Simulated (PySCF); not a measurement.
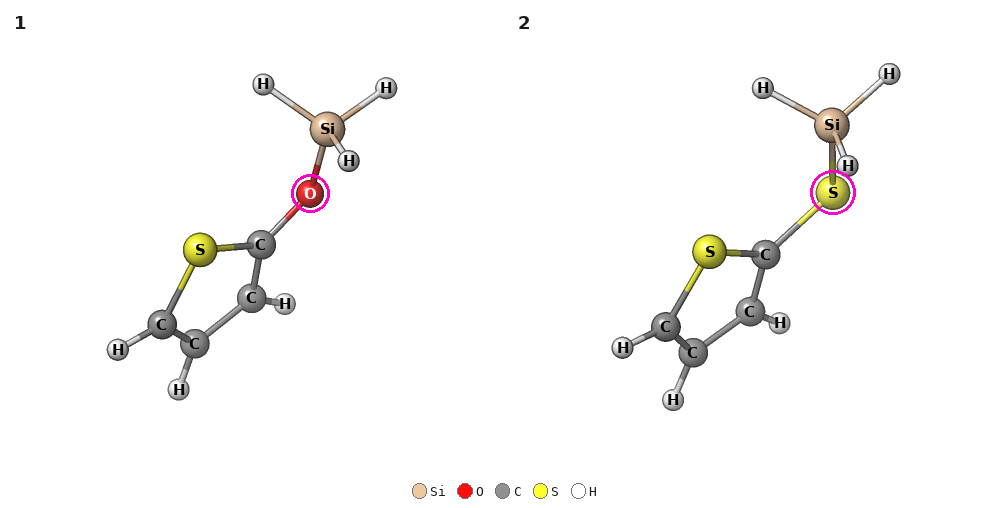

2 molecules with one skeleton, seen from the same side and at one scale; the atom that differs is circled. Charge 0, singlet. Computed geometries: PBE0-D3(BJ)/def2-SVP optimisations, one conformation each. Properties computed with PySCF 2.14.0.

One atom differs, called X below: O in panel 1, S in panel 2. Their formulas are C4H6OSSi (`[SiH3]Oc1cccs1`), C4H6S2Si (`[SiH3]Sc1cccs1`).

In which is the angle Si–X–C larger (PBE0-D3(BJ)/def2-SVP)?

Answer. In panel 1 (X = O).

In which is the dipole moment larger (ωB97X-D/def2-SVPD)?

Answer. In panel 2 (X = S).

Give the values. With PBE0-D3(BJ)/def2-SVP: length of X–C (Å), length of X–Si (Å), angle Si–X–C (°). With ωB97X-D/def2-SVPD: dipole moment (D), HOMO energy (Kohn–Sham orbital) (eV), HOMO–LUMO gap (eV), mean static polarisability (bohr³), lowest vertical singlet excitation (eV).

```json
{"quantity": "length of X–C (Å)", "1 (O)": "1.337", "2 (S)": "1.760", "2 − 1": "+0.423"}
{"quantity": "length of X–Si (Å)", "1 (O)": "1.684", "2 (S)": "2.152", "2 − 1": "+0.468"}
{"quantity": "angle Si–X–C (°)", "1 (O)": "128.7", "2 (S)": "103.9", "2 − 1": "−24.8"}
{"quantity": "dipole moment (D)", "1 (O)": "0.47", "2 (S)": "0.93", "2 − 1": "+0.46"}
{"quantity": "HOMO energy (Kohn–Sham orbital) (eV)", "1 (O)": "−8.04", "2 (S)": "−7.97", "2 − 1": "+0.07"}
{"quantity": "HOMO–LUMO gap (eV)", "1 (O)": "9.44", "2 (S)": "8.97", "2 − 1": "−0.47"}
{"quantity": "mean static polarisability (bohr³)", "1 (O)": "93.2", "2 (S)": "112.4", "2 − 1": "+19.2"}
{"quantity": "lowest vertical singlet excitation (eV)", "1 (O)": "5.14", "2 (S)": "4.83", "2 − 1": "−0.31"}
```

Wall time of the runs with 13 atoms in the input: TDDFT wB97X-D/def2-SVPD (2 runs), 46 to 48 s each; PBE0-D3(BJ)/def2-SVP geometry optimisation (2 runs), 59 to 75 s each. They ran on one thread (processor not recorded). Each time covers all that its run computed.
